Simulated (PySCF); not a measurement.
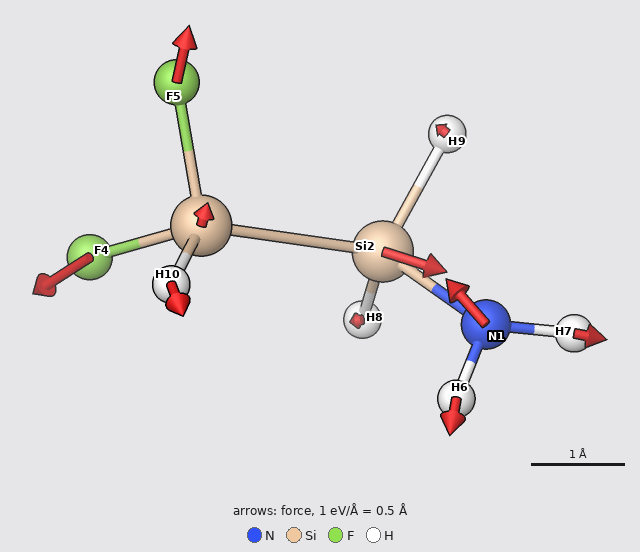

Starting geometry of Si2NH5F2 with the computed forces as red arrows. Style: ball-and-stick. Shown from a free direction.

The start comes from GFN2-xTB. Its atoms were then displaced at random by about 0.01 Å.

Method: PySCF, PBE0-D3(BJ)/def2-SVP geometry optimisation, gas phase. 

### What follows when this structure is relaxed?

It isn't relaxed: the largest force vector, on an F atom, is 1.96 eV/Å. The final displacements have little in common with the starting forces (cosine between the two patterns 0.00). The largest moves after the best rigid fit, 0.57 Å, are those of F atoms. By element the largest moves are F 0.57 Å, H 0.51 Å, N 0.14 Å, Si 0.14 Å. Among the contacts that change: H–Si 1.444 → 1.490 Å, F–Si 1.579 → 1.622 Å, Si–Si 2.300 → 2.342 Å, N–Si 1.756 → 1.735 Å. Among the angles between lasting bonds that change: Si–Si–H 125.5° → 116.1°, Si–Si–H 114.8° → 109.1°, F–Si–F 101.0° → 106.3°. Among other motions, groups turn about Si–Si by about 35°. After 16 geometry steps the energy has fallen by 26.0 kJ/mol. Cost: 86 s on 1 thread of Arm Neoverse N1 (shared host).
